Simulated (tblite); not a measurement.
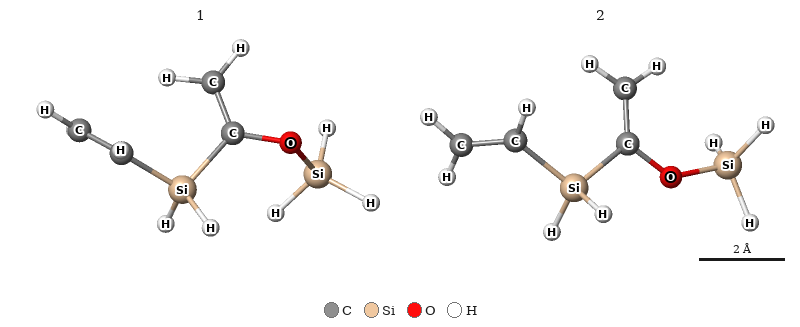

Two geometries of C₄H₁₀OSi₂, drawn at one scale. One is the start of a relaxation, the other its converged end. The picture is a ball-and-stick view, seen at a tilt.

These are results of GFN2-xTB geometry optimisation, gas phase (tblite 0.8.0), not measurements. 

### Which of the two is the end point?

Structure 2 is the relaxed one. The energy falls by 12.7 kcal/mol in 227 geometry steps. The largest move after the best rigid fit is that of an H atom, 2.10 Å. By element the largest moves are H 2.10 Å, O 1.15 Å, C 0.63 Å, Si 0.34 Å. Among the contacts that change: O–Si 1.736 → 1.624 Å, C–Si 1.838 → 1.883 Å, C–Si 1.855 → 1.896 Å, C–H 1.106 → 1.080 Å. Among the angles between lasting bonds that change: C–O–Si 117.5° → 133.8°, Si–C–O 121.7° → 110.2°, O–Si–H 107.3° → 99.1°. Among other motions, groups turn about C–O by about 95°, C–Si by about 35°, C–Si by about 30°.

The GFN2-xTB geometry optimisation behind this (17 atoms in its input) took 2.9 s of wall time on one thread of Arm Neoverse N1, with a peak memory of 0.18 GiB. The host was shared with other jobs.
